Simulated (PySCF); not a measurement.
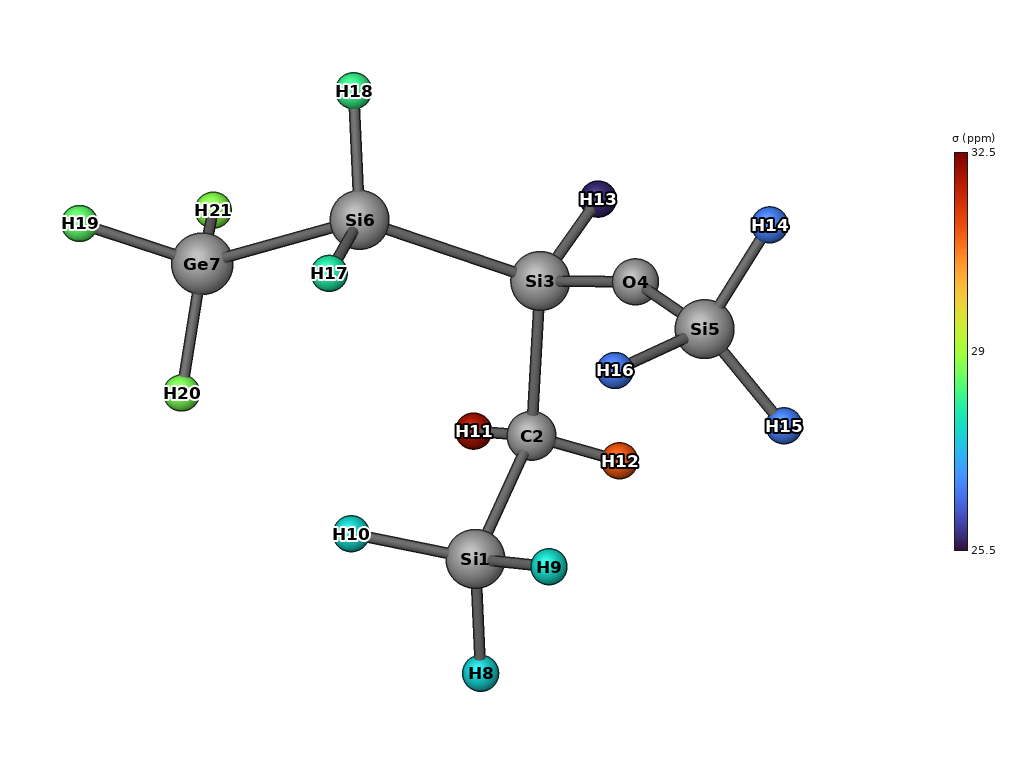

Atoms are coloured by their isotropic NMR shieldings (H only, the others grey). The geometry was computed by an optimisation with GFN2-xTB. No frequency run is at hand to confirm it as a minimum. Level of theory: GIAO PBE0/pcSseg-1 NMR shielding, non-relativistic, gas phase (PySCF 2.14.0).

Give the isotropic NMR shieldings of the H atoms atom by atom.

```json
{"atom": "H8", "σ (ppm)": "27.53"}
{"atom": "H9", "σ (ppm)": "27.66"}
{"atom": "H10", "σ (ppm)": "27.61"}
{"atom": "H11", "σ (ppm)": "32.07"}
{"atom": "H12", "σ (ppm)": "31.12"}
{"atom": "H13", "σ (ppm)": "25.73"}
{"atom": "H14", "σ (ppm)": "26.64"}
{"atom": "H15", "σ (ppm)": "26.64"}
{"atom": "H16", "σ (ppm)": "26.58"}
{"atom": "H17", "σ (ppm)": "28.01"}
{"atom": "H18", "σ (ppm)": "28.21"}
{"atom": "H19", "σ (ppm)": "28.48"}
{"atom": "H20", "σ (ppm)": "28.67"}
{"atom": "H21", "σ (ppm)": "28.76"}
```

The geometry is semi-empirical. Around Ge, Si such bond lengths and angles can be off by a tenth of an ångström or more and by several degrees, and values that hang on the shape move with them.

The PBE0/pcSseg-1 NMR shielding run behind this (21 atoms in its input) took 2 min on one thread of Arm Neoverse N1, with a peak memory of 1.2 GiB. The host was shared with other jobs.
